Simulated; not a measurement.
# A SrO/KF heterostructure: alignment and tunnelling, part 5 of 5

Is the second crystal in SrO/KF a barrier for electrons, for holes, or both? The lead is SrO rock salt(001) and the layer set into it KF rock salt(001), on a common net of side 3.677 Å (+0.0 % and -4.1 % against typed lattice constants near PBE's). Layer spacings come from each crystal relaxed along the normal on that net, and the joins take the mean spacing. The first steps treat the bulk crystals alone. LDA has lattice constants of its own, so the true strain differs.

LDA DFT, plane waves, PAW files (the session's first sound run).

So far. Step 12 (Aligning the bands): The valence offset is -2.95 eV. Inside the windows the averaged potential varies by 0.0048 eV at most, within the program's limit of 0.03 eV. By hand: the valence edge lies +5.501 eV from the mean potential in the first crystal and -1.360 eV in the second, and the means differ by +3.914 eV across the join, so the offset is (-1.360) − (+5.501) + (+3.914) = -2.946 eV. Step 14 (Relaxation): The largest force component on a free atom ends at 0.0047 eV/Å.

## 15. T(E) with relaxed joins, stack SrO 7 / KF 5, barrier thickness 12.84 Å (continued)

Level of this step: LDA DFT, plane waves, PAW files; ballistic transmission by layer matching, the first crystal as both leads.

One spin. Transmission, mean over the listed wavevectors against energy, zero at the highest filled level on the SCF mesh:

| energy (eV) | transmission, mean over the listed wavevectors |
| --- | --- |
| -1.500 | 0 |
| -1.020 | 3.0e-5 |
| -0.460 | 6.9e-5 |
| 0.020 | 1.7e-5 |
| 0.500 | 0 |
| 0.980 | 0 |
| 1.460 | 0 |
| 2.020 | 0 |
| 2.500 | 0 |
| 2.980 | 0 |
| 3.460 | 9.4e-7 |
| 4.020 | 0.886 |
| 4.500 | 1.01 |
| 4.740 | 1.86 |

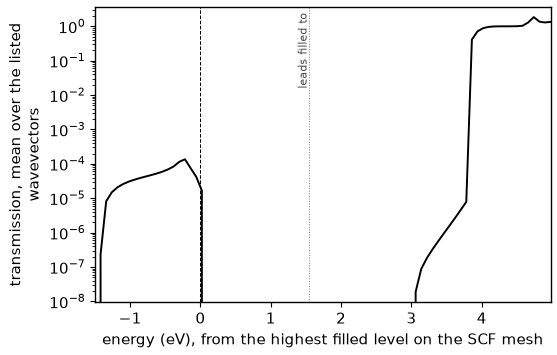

Transmission, mean over the listed wavevectors against energy.

At the listed wavevectors the lead's channels close after +0.02 eV and open again at +3.06 eV (grid energies). At +3.26 eV, 0.2 eV over the upper of these grid energies, the mean transmission is 2.5e-7, and at -0.18 eV it is 1.1e-4. In the worse lead the potential repeats within 8.8 meV, which the program lets pass.

## 16. Band offsets on the relaxed joins

This step: Band offsets by the line-up of averaged potentials, LDA DFT, plane waves, PAW files.

The spacings at the joins set the interface dipole, so the alignment is repeated on the relaxed stack.

align.yaml reads:

```yaml
offset:
  left: { bulk: { run: SrO.run }, window: [5.644, 10.645], period: 2.5003 }
  right: { bulk: { run: KF.run }, window: [21.175, 25.454], period: 2.5749 }
  interface: { run: relaxed.run, axis: 3 }
```

Run with:

```
> dft align-bands align.yaml -- --threads 4 --pin off
```

Numbers of over 12 decimals in the logs are rounded to 6 here.

The program printed:

```text
valence offset -3.461 eV, conduction offset -0.132 eV (right less left)
[...]
line-up +3.3989 eV
  of the cell's run: the potential's macroscopic average varies by 0.0870 eV from 21.175 to 25.454 Å, more than 0.03 eV: the crystal is too thin there to have an interior, or the window reaches out of it, or the period is not the layers'
```

The job ended after 0.08 s (4 threads of Intel Xeon 6975P-C (Granite Rapids), shared host).

This step gave:

| Item | Value |
| --- | --- |
| valence-band offset | -3.461 eV |
| conduction-band offset | -0.1323 eV |
| line-up of the mean potentials | 3.399 eV |
| climb of the potential across the left window | -0.002527 eV |
| climb of the potential across the right window | -0.02700 eV |

The valence offset is -3.46 eV. The program warns that the averaged potential varies by up to 0.087 eV inside a window, over its limit of 0.03 eV, so these middles are not quite bulk-like. By hand: the valence edge lies +5.501 eV from the mean potential in the first crystal and -1.360 eV in the second, and the means differ by +3.399 eV across the join, so the offset is (-1.360) − (+5.501) + (+3.399) = -3.461 eV.

## 17. A repeat with changed settings

This step: LDA DFT, plane waves, PAW files; ballistic transmission by layer matching, the first crystal as both leads; changed: output.transmission.kpoints = [[0, 0]], output.transmission.kmesh = [4, 4].

System of this step: SrO (7) / KF (1). The cell holds 16 atoms: 7 O, 7 Sr, 1 F and 1 K. Its edges and angles: a = 3.677 Å, b = 3.677 Å, c = 20.077 Å, α = 90.0°, β = 90.0°, γ = 90.0°. Regions: 0: SrO, 14 atoms (7 O and 7 Sr); 1: KF, 2 atoms (1 F and 1 K). The structure's axis is c.

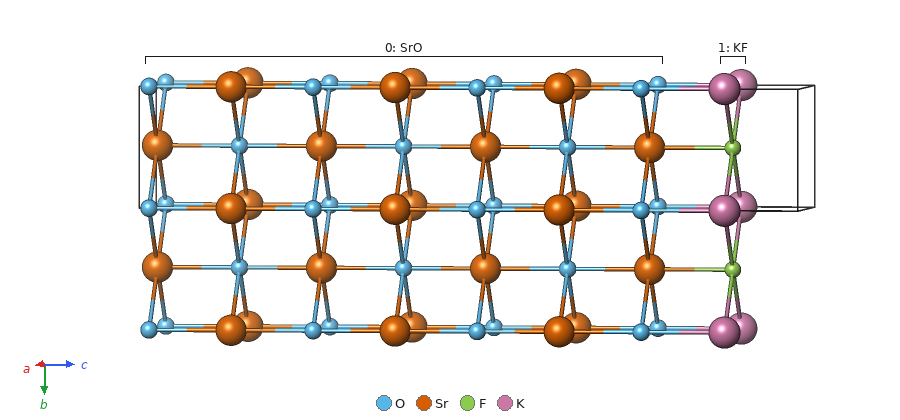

The cell of this step (oxygen blue, strontium orange, fluorine green, potassium pink). 1×2×1 cells are drawn. Some periodic images of atoms are drawn too.

The setting was drawn as a possible misstep, on purpose. Where the input is shown as a difference, that is against the step before, not the twin.

input.yaml reads:

```yaml
crystal:
  lattice:
    - [3.677, 0.0, 0.0]
    - [0.0, 3.677, 0.0]
    - [0.0, 0.0, 20.0771744054]
  atoms:
    - { symbol: O, position: [0.0, 0.0, 0.0] }
    - { symbol: Sr, position: [0.5, 0.5, 0.0] }
    - { symbol: O, position: [0.5, 0.5, 0.1245356536] }
    - { symbol: Sr, position: [0.0, 0.0, 0.1245356536] }
    - { symbol: O, position: [0.0, 0.0, 0.2490713072] }
    - { symbol: Sr, position: [0.5, 0.5, 0.2490713072] }
    - { symbol: O, position: [0.5, 0.5, 0.3736069608] }
    - { symbol: Sr, position: [0.0, 0.0, 0.3736069608] }
    - { symbol: O, position: [0.0, 0.0, 0.4981426144] }
    - { symbol: Sr, position: [0.5, 0.5, 0.4981426144] }
    - { symbol: O, position: [0.5, 0.5, 0.622678268] }
    - { symbol: Sr, position: [0.0, 0.0, 0.622678268] }
    - { symbol: O, position: [0.0, 0.0, 0.7472139216] }
    - { symbol: Sr, position: [0.5, 0.5, 0.7472139216] }
    - { symbol: F, position: [0.5, 0.5, 0.8736069608] }
    - { symbol: K, position: [0.0, 0.0, 0.8736069608] }
kpoints:
  mp_grid: { grid: [8, 8, 1] }
scf:
  occupations: { method: fixed }
  max_iter: 120
hamiltonian:
  xc: lda
output:
  eigenvalues: true
  transmission:
    leads: [[6, 8]]
    kpoints: [[0, 0]]
    e_range: [-1.5, 5.0]
    de: 0.08
    kmesh: [4, 4]
  write_potential: true
  write_density: true
  volumetric_format: npy
```

Run with:

```
> dft run input.yaml --threads 4 --pin off --max-ram 10240MiB --backend cpu --events-out ev --progress --plain --runs-dir out
```

The program printed:

```text
Error: inconsistent input (output.transmission.kmesh, output.transmission.kpoints): both name the wavevectors across the current: give one
```

Run time: 0.08 s. Hardware: 4 threads; peak memory 0.12 GiB.

The input was rejected at the start.

The program's message: “Error: inconsistent input (output.transmission.kmesh, output.transmission.kpoints): both name the wavevectors across the current: give one”

The change that led to it: output.transmission.kpoints = [[0, 0]] and output.transmission.kmesh = [4, 4].

## 18. What came out

| Property | Result |
| --- | --- |
| valence-band offset (barrier less lead) | -2.95 eV |
| conduction-band offset (barrier less lead) | 0.383 eV |
| valence-band offset, relaxed joins | -3.46 eV |
| conduction-band offset, relaxed joins | -0.132 eV |

**Reading.** On joins as laid the valence offset is -2.95 eV and the conduction offset +0.38 eV. The second crystal's gap straddles the lead's (type I), so it is a barrier for electrons and for holes. Relaxing the joins moves the cell's gap from 3.07 to 3.10 eV. The offsets join the lowest edges, whatever their valley, so carriers of one wavevector can meet a higher barrier. On relaxed joins the offsets are -3.46 and -0.13 eV, which changes the type of alignment. A semilocal functional narrows gaps, and that error enters the offsets. The transmission is the mean over the listed wavevectors alone, without spin-orbit coupling.

[Logs are printed without paths, hosts, clocks, repeated set-up lines and the standing remarks that a program may print on its own settings, such as how far it seeks lower states.]

[Hosts, paths, dates, database ids (printed as entryN), source tags and the programs' standing remarks are cut or masked in the printed files.]
